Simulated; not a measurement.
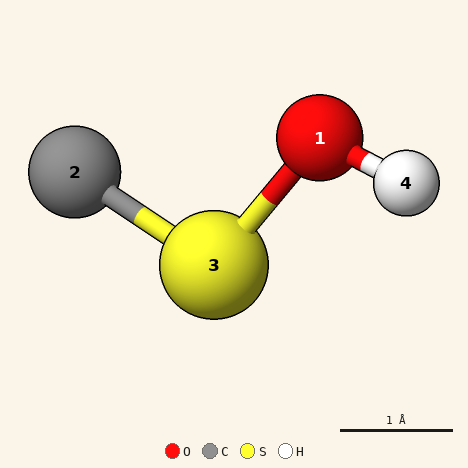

The view is orthographic, and the bar gives the scale. The species has charge +1 and is a spin singlet. The geometry was computed by an optimisation with PBE0-D4/def2-TZVP. No frequency run is at hand to confirm it as a minimum.

Reconstruct the coordinates (Å) as seen: x to the right, y up, z towards the viewer, origin at the mean of the atomic positions.

```xyz
4
CHOS
O    0.59   0.46   0.35
C   -1.60   0.16  -0.91
S   -0.36  -0.68  -0.22
H    1.37   0.06   0.78
```

Run time: the PBE0-D4/def2-TZVP run behind this (4 atoms in its input) took 9.1 s of wall time on 2 threads of Arm Neoverse V2. The host was shared with other jobs. The program was a development build.
